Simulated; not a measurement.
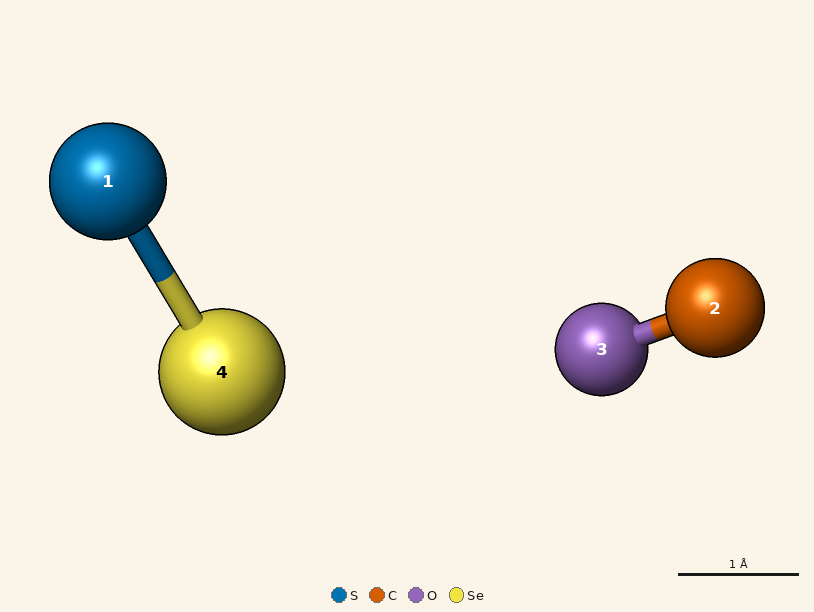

Atoms carry their numbers in the input. The geometry was computed by an optimisation with PBE0-D4/def2-TZVP. No frequency run is at hand to confirm it as a minimum.

Which atoms are bonded, and how long are the bonds?

| bond | length (Å) |
| --- | --- |
| S1–Se4 | 2.031 |
| C2–O3 | 1.124 |

Timing: the PBE0-D4/def2-TZVP run behind this (4 atoms in its input) took 7 min (wall time) on 2 threads of Arm Neoverse V2. The host was shared, and the program was a development build.
